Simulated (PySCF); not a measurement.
## What a change does: NMR shielding calculation on C2H2BF3O

System: C2H2BF3O.
Method of run A: GIAO PBE0/6-31G NMR shielding, non-relativistic, gas phase (PySCF 2.14.0).

The geometry comes from this level: PBE0-D3(BJ)/def2-SVP. Text and figures count atoms from 1; the logs count them from 0 in places.

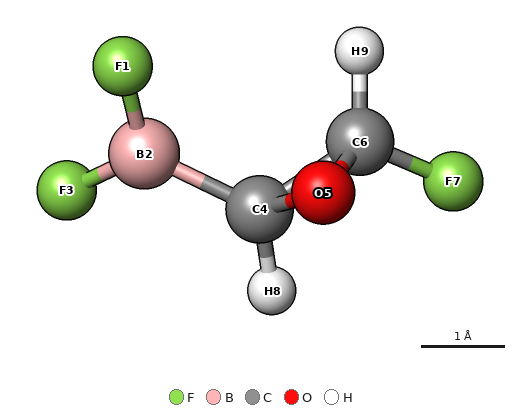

**Figure 1.** The structure (ball-and-stick view, seen at a tilt; atoms are numbered from 1 in the order of the input). Bond lengths as drawn: B–C 1.56 Å, B–F 1.32 Å, C–C 1.47 Å, C–F 1.34 Å, C–H 1.10 Å and C–O 1.36 to 1.45 Å.

Input file, run A:
```
{"job": {"kind": "nmr", "xc": "PBE0", "basis": "6-31G", "pop": true}, "charge": 0, "multiplicity": 1}
F      1.459247     1.533174     0.499715
B      1.405679     0.345511    -0.062668
F      2.530221    -0.317497    -0.226953
C      0.039992    -0.279297    -0.478960
O     -1.041611     0.650959    -0.737795
C     -1.146278    -0.109954     0.378911
F     -2.085757    -1.065662     0.359221
H      0.017655    -1.171041    -1.118019
H     -1.120824     0.398566     1.352220
```

The first line tells a small driver script what to run in PySCF; the rest is the geometry in Å.

Launched with:
```bash
OMP_NUM_THREADS=1 python <driver script> task.json out
```

Hardware: 1 CPU thread, shared host.

Output (run A):
```
coarse grid: 8848 points
cycle   1  E = -476.3116035402  dE =  1.360e+00  |g| = 9.151e-01  |ddm| = 3.122e+00
cycle   2  E = -476.0975714817  dE =  2.140e-01  |g| = 1.456e+00  |ddm| = 1.966e+00
cycle   3  E = -476.4735250487  dE = -3.760e-01  |g| = 1.039e-01  |ddm| = 1.187e+00
cycle   4  E = -476.4753052453  dE = -1.780e-03  |g| = 4.730e-02  |ddm| = 1.177e-01
cycle   5  E = -476.4757146219  dE = -4.094e-04  |g| = 9.637e-03  |ddm| = 4.159e-02
cycle   6  E = -476.4757353729  dE = -2.075e-05  |g| = 1.606e-03  |ddm| = 1.061e-02
cycle   7  E = -476.4757359133  dE = -5.403e-07  |g| = 5.901e-04  |ddm| = 2.151e-03
final grid: 90392 points
cycle   8  E = -476.4601094064  dE = -8.808e-06  |g| = 8.528e-03  |ddm| = 1.642e-02
cycle   9  E = -476.4600860379  dE =  2.337e-05  |g| = 1.396e-02  |ddm| = 1.724e-02
cycle  10  E = -476.4601237715  dE = -3.773e-05  |g| = 9.827e-04  |ddm| = 1.094e-02
cycle  11  E = -476.4601239604  dE = -1.889e-07  |g| = 1.841e-04  |ddm| = 9.831e-04
cycle  12  E = -476.4601239657  dE = -5.296e-09  |g| = 5.148e-05  |ddm| = 1.860e-04
cycle  13  E = -476.4601239661  dE = -4.795e-10  |g| = 1.064e-05  |ddm| = 5.111e-05
converged SCF energy = -476.4601239661

GIAO shielding tensors (ppm)
atom      isotropic    diamagn.    paramagn.     s11        s22        s33       span
  0 F      247.021     470.815    -223.793     52.636    285.253    403.174    350.538
  1 B       89.222     195.463    -106.241     68.161     98.740    100.764     32.603
  2 F      237.844     468.721    -230.878     36.825    283.794    392.911    356.087
  3 C      159.275     253.156     -93.881    115.312    158.620    203.893     88.581
  4 O      264.313     395.726    -131.413    123.257    287.291    382.391    259.134
  5 C      113.888     247.925    -134.037     70.130    102.134    169.401     99.271
  6 F      347.738     468.300    -120.563    282.132    336.863    424.219    142.087
  7 H       30.256      29.091       1.165     24.264     29.169     37.336     13.072
  8 H       27.457      27.854      -0.398     21.809     27.760     32.801     10.992
```

Run B used a changed input.

The two runs side by side:

| quantity | run A | run B |
| --- | --- | --- |
| outcome | converged | converged |
| total energy (hartree) | −476.460124 | −470.039471 |
| HOMO (eV) | −8.93 | −4.88 |
| LUMO (eV) | −0.94 | 3.17 |
| dipole moment (D) | 1.29 | 1.09 |
| shielding of F1 (ppm) | 247.0 | 290.6 |
| shielding of B2 (ppm) | 89.2 | 110.8 |
| shielding of F3 (ppm) | 237.8 | 283.0 |
| shielding of C4 (ppm) | 159.3 | 205.2 |
| shielding of O5 (ppm) | 264.3 | 326.7 |
| shielding of C6 (ppm) | 113.9 | 165.5 |
| shielding of F7 (ppm) | 347.7 | 418.9 |
| SCF iterations | 13 | 11 |
| basis functions | 67 | 37 |
| wall time (shared host) | 5.4 s | 2.7 s |

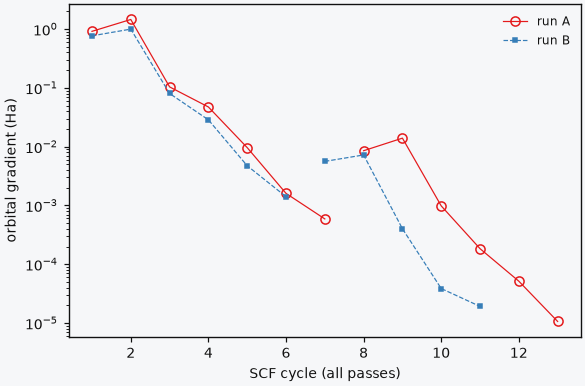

**Figure 2.** Convergence of the two runs: orbital gradient against the SCF cycle. A break in a curve parts two SCF passes (coarse and final grid). Run A takes 13 cycles in all, and run B takes 11.

What was changed in the input?

The change (lines with − go, lines with + come):
```diff
-"basis": "6-31G"
+"basis": "STO-3G"
```

The total energy of run B is 4029.0 kcal/mol higher, which measures the change of settings and not a stability. The HOMO goes from −8.93 to −4.88 eV. The LUMO goes from −0.94 to 3.17 eV. The dipole moment goes from 1.29 to 1.09 D. Of all shieldings, the largest change is that of F7, by +71.2 ppm. The SCF takes 11 iterations against 13. The basis functions go from 67 to 37.

Output (run B):
```
coarse grid: 8848 points
cycle   1  E = -469.8886484725  dE =  1.374e+00  |g| = 7.670e-01  |ddm| = 4.110e+00
cycle   2  E = -469.8126966395  dE =  7.595e-02  |g| = 9.986e-01  |ddm| = 2.191e+00
cycle   3  E = -470.0917387334  dE = -2.790e-01  |g| = 8.026e-02  |ddm| = 1.193e+00
cycle   4  E = -470.0934405161  dE = -1.702e-03  |g| = 2.861e-02  |ddm| = 1.333e-01
cycle   5  E = -470.0936893761  dE = -2.489e-04  |g| = 4.737e-03  |ddm| = 4.155e-02
cycle   6  E = -470.0936966044  dE = -7.228e-06  |g| = 1.411e-03  |ddm| = 8.360e-03
final grid: 90392 points
cycle   7  E = -470.0394621688  dE = -2.194e-06  |g| = 5.617e-03  |ddm| = 1.431e-02
cycle   8  E = -470.0394560821  dE =  6.087e-06  |g| = 7.225e-03  |ddm| = 1.526e-02
cycle   9  E = -470.0394712970  dE = -1.521e-05  |g| = 4.020e-04  |ddm| = 8.819e-03
cycle  10  E = -470.0394713482  dE = -5.124e-08  |g| = 3.862e-05  |ddm| = 5.643e-04
cycle  11  E = -470.0394713487  dE = -4.645e-10  |g| = 1.918e-05  |ddm| = 8.376e-05
converged SCF energy = -470.0394713487

GIAO shielding tensors (ppm)
atom      isotropic    diamagn.    paramagn.     s11        s22        s33       span
  0 F      290.578     452.979    -162.401    108.553    202.396    560.785    452.232
  1 B      110.823     204.172     -93.348    103.016    106.095    123.359     20.343
  2 F      283.037     452.076    -169.039     83.518    204.600    560.992    477.473
  3 C      205.233     251.929     -46.696    166.021    207.354    242.325     76.304
  4 O      326.727     381.821     -55.094    201.129    370.532    408.519    207.391
  5 C      165.544     255.829     -90.285    123.582    161.085    211.964     88.382
  6 F      418.905     452.896     -33.991    361.444    441.203    454.069     92.625
  7 H       31.616      30.990       0.626     24.988     30.073     39.788     14.800
  8 H       29.766      30.752      -0.987     24.286     28.851     36.160     11.874
```

Hardware for the timed runs behind this: one thread of Arm Neoverse V1. The machines were shared with other jobs.
